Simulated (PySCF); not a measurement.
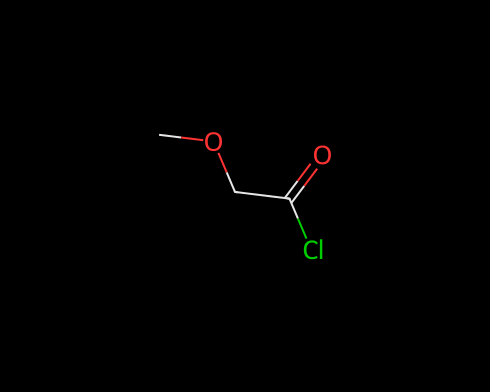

Structural formula above. The computed structure is the end point of a GFN2-xTB optimisation. No frequency run is at hand to confirm it as a minimum.

What does the molecule look like in three dimensions?

Formula C₃H₅ClO₂. Its SMILES string is `COCC(=O)Cl`. It has no ring. Among its groups: ether, C–Cl bond. This geometry has C1 symmetry. Coordination: 2 C tetrahedral; 1 O bent; 1 C trigonal planar.

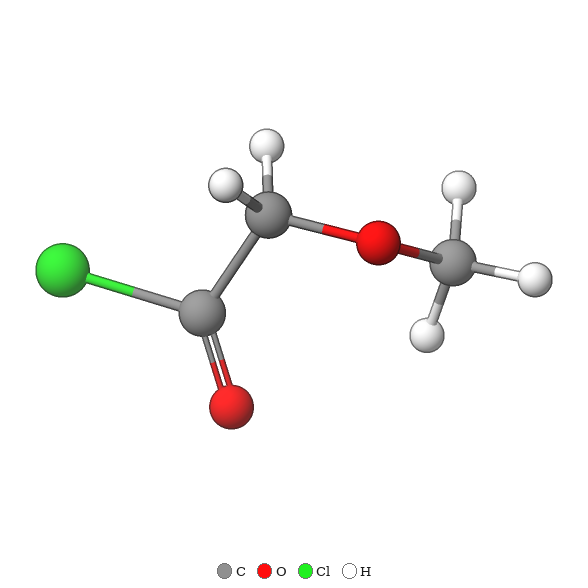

Time and hardware: the TDDFT B3LYP/def2-SVPD run behind this (11 atoms in its input) needed 76 s of wall time on one thread (processor not recorded).
